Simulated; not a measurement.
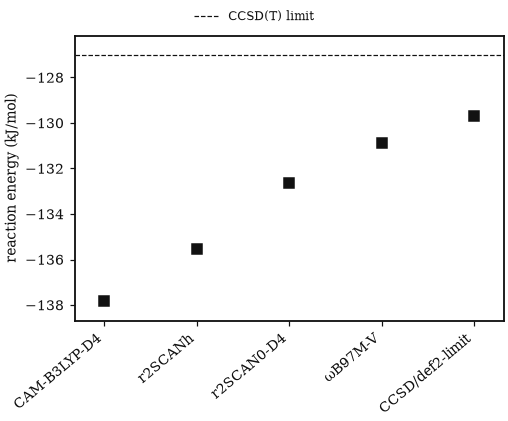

Electronic reaction energy of CH₃ClFISi (C[Si](F)(Cl)I) + HF (F) → SiIClF₂ (F[Si](F)(Cl)I) + CH₄ (C) (SMILES in brackets) at several levels (functionals in def2-TZVPP unless a basis is named), isolated molecules at PBE0-D4 triple-zeta geometries, minima by their frequencies, no zero-point or thermal terms. The line is frozen-core CCSD(T) at the basis limit (MP2 extrapolated from triple and quadruple zeta, plus CCSD(T) less MP2 in a smaller set). No dispersion term is added to r2SCANh. Core potentials past Kr.

Which level comes closest to the line (CCSD(T) limit), and which misses most?

Answer. Closest CCSD/def2-limit (−129.7 kJ/mol), against −127.0 kJ/mol; farthest CAM-B3LYP-D4 (−137.8 kJ/mol).

Give the values.

Answer.
| level | kJ/mol | less CCSD(T) limit |
| --- | --- | --- |
| CAM-B3LYP-D4 | −137.8 | −10.8 |
| r2SCANh | −135.5 | −8.5 |
| r2SCAN0-D4 | −132.6 | −5.6 |
| ωB97M-V | −130.9 | −3.9 |
| CCSD/def2-limit | −129.7 | −2.6 |
| CCSD(T) limit | −127.0 | 0.0 |

Known limits of this run: outer-core shells are correlated without core-valence functions, which makes the correlated values less sure; spin-orbit coupling is left out, and with I it can shift these values.
